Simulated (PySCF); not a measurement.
# GeP (doublet): what the fields show

```yaml
atoms:
  - { symbol: Ge, position_ang: [0.0000, 0.0000, -0.6366] }
  - { symbol: P, position_ang: [0.0000, 0.0000, 1.5194] }
```

Method: PBE0/cc-pVDZ(-PP), non-relativistic Hamiltonian with scalar-relativistic core potentials where named, at a bond length of 2.156 Å in PySCF 2.14.0.

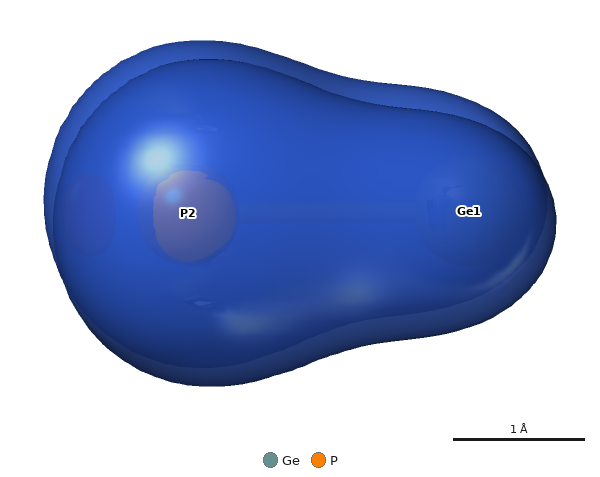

Figure 1. Isosurfaces of the spin density at +0.015 (blue) and −0.015 e/Å³ (red), seen from one side.

Which atoms carry the spin?

Answer. The unpaired spin (1 electron) lies mostly on P2 (about 0.8) and Ge1 (about 0.2), in electrons by Hirshfeld's partition.

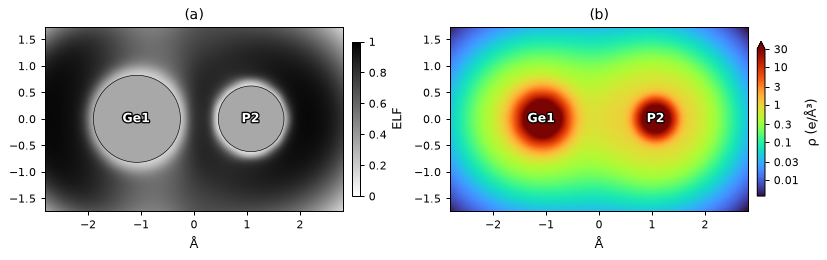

Figure 2. (a) ELF; (b) total electron density on a plane that holds the molecular axis. Grey discs cover the atomic cores in the ELF map.

Interpret the plot.

Answer. Atoms in the plane: Ge and P.
Ge–P (2.16 Å): ρ is about 0.8 e/Å³ halfway; the ELF peaks at about 0.85 in the valence shell of P, 0.9 Å from its nucleus, and is about 0.75 at the midpoint.
The ELF also peaks beside P2, away from the bonds: non-bonding electrons, paired or unpaired.

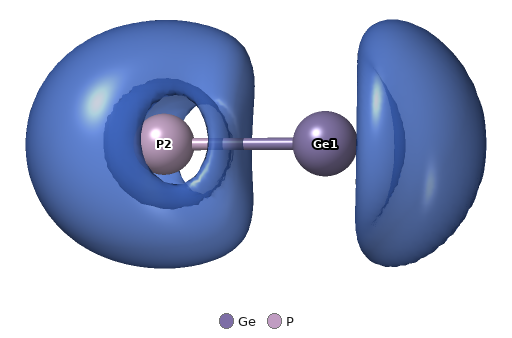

Figure 3. Isosurface of the electron localisation function at 0.75 (blue), seen from one side. Core shells and regions of very low density are left out.

What do the ELF domains correspond to?

Answer. The ELF exceeds this value in one region on P in which the atom's valence shell and bonds are merged and one lobe on Ge, pointing away from the bonds (non-bonding electrons).
